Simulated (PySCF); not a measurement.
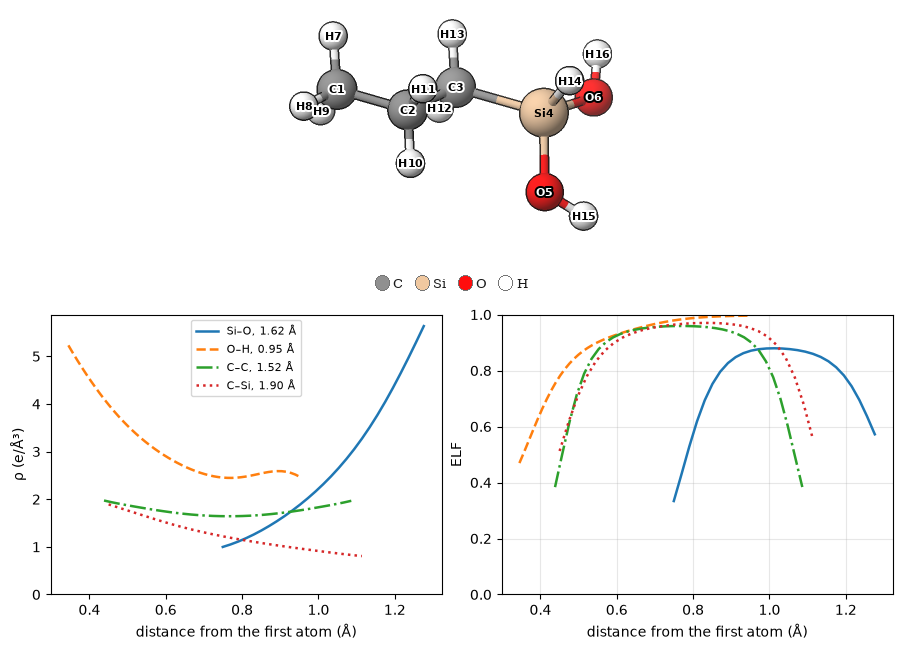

The picture shows: C₃H₁₀O₂Si (SMILES CCC[SiH](O)O). Total electron density and electron localisation function along straight lines between neighbouring atoms. The curves leave out the atomic cores. The structure is drawn too.

Geometry: GFN2-xTB.

Method: PBE0/def2-SVPD, SCF density, gas phase (PySCF).

```xyz
16

C     2.4836    0.1298   -0.0213
C     1.0959   -0.4950   -0.1065
C    -0.0103    0.5551   -0.0626
Si   -1.7467   -0.1995   -0.1587
O    -1.8831   -1.2584    1.0600
O    -2.9373    0.8982    0.0821
H     2.6477    0.8102   -0.8553
H     3.2542   -0.6379   -0.0483
H     2.5924    0.6919    0.9042
H     0.9564   -1.1905    0.7219
H     1.0125   -1.0678   -1.0323
H     0.0949    1.1343    0.8580
H     0.1411    1.2565   -0.8872
H    -1.9744   -0.8697   -1.4414
H    -2.7419   -1.4230    1.4407
H    -2.9926    1.6748   -0.4647
```

Q: What can be read from the curves?

A: Si–O (1.62 Å): ρ at the midpoint is about 1.2 e/Å³; the ELF peaks at about 0.90 between the atoms, as expected for a short, strongly polar bond.
O–H (0.95 Å): ρ at the midpoint is about 3.7 e/Å³; the ELF climbs to about 1 towards the hydrogen, as it does in any bond to H; a covalent bond by its length.
C–C (1.52 Å): ρ at the midpoint is about 1.6 e/Å³; the ELF peaks at about 0.95 between the atoms (localised, covalent bonding).
C–Si (1.90 Å): the density is about 0.97 e/Å³ at the midpoint; the ELF peaks at about 1 between the atoms: a shared electron pair.

Cost: the TDDFT PBE0/def2-SVPD run behind this (16 atoms in its input) took 38 s (wall time) on one thread of Arm Neoverse V1, with a peak memory of 0.85 GiB. The host was shared with other jobs, which can slow a run.
